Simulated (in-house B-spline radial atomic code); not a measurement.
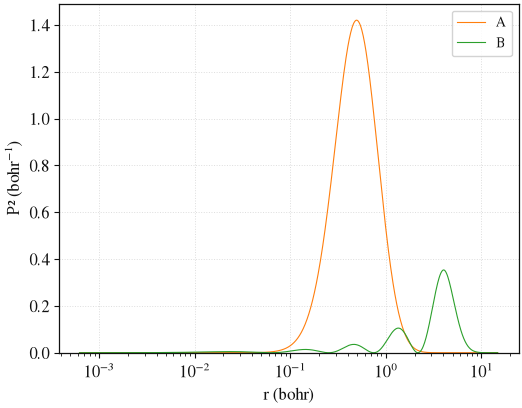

The Ge²⁺ ion in the configuration [Ar] 3d9 4s2 5s1 (high spin). Theory: non-relativistic PBE, spin-polarised, spherical fractional occupations, point nucleus, basis-set limit (computed with an in-house B-spline radial code).

The plot shows the radial probability densities P² of 5s up and 3d up.

Question: Which curve belongs to which orbital?

Answer: A is 3d up; B is 5s up. 3d up: outer maximum at 0.495 bohr, ⟨r⟩ = 0.692 bohr, 0 nodes, eigenvalue −67.0 eV; 5s up: outer maximum at 4.02 bohr, ⟨r⟩ = 4.23 bohr, 4 nodes, eigenvalue −13.0 eV.

Run time: the run behind this took 0.2 s (wall time) on one thread (processor not recorded).
